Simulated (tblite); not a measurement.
```xyz
14
charge 0, multiplicity 1
C    -2.0741    0.1607    0.0214
C    -0.5914   -0.0309   -0.0266
C     0.2866    1.0158    0.2303
C     1.6513    0.7844    0.1947
C     2.0927   -0.4967   -0.0994
N     1.2716   -1.5027   -0.3456
C    -0.0277   -1.2720   -0.3098
H    -2.5757   -0.5236   -0.6587
H    -2.3408    1.1822   -0.2405
H    -2.4402   -0.0366    1.0294
H    -0.0982    2.0012    0.4551
H     2.3548    1.5797    0.3890
H     3.1477   -0.7336   -0.1424
H    -0.6572   -2.1285   -0.5190
```

Work out the structure from the coordinates.

It has 14 atoms: 6 carbon, 7 hydrogen and 1 nitrogen (C₆H₇N). Its SMILES string is `Cc1cccnc1`. Independent rings (smallest set): 1 of 6 members, 1 of them aromatic. This geometry has C1 symmetry. Coordination: 1 C tetrahedral; 5 C trigonal planar; 1 N bent.

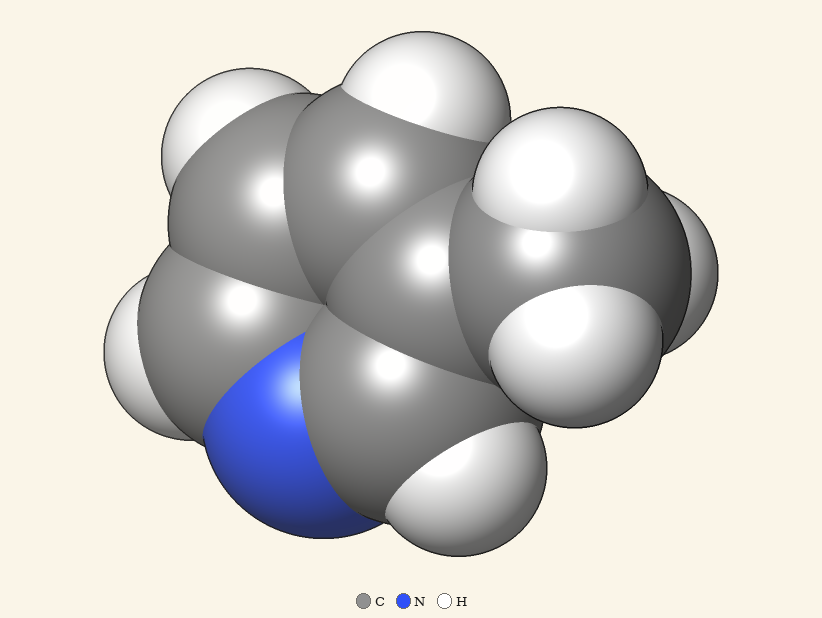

Figure made from data computed with tblite.

The GFN2-xTB harmonic vibrations run behind this (14 atoms in its input) took 0.33 s of wall time on one thread of Arm Neoverse V1, with a peak memory of 0.18 GiB. The host was shared with other jobs, which can slow a run.
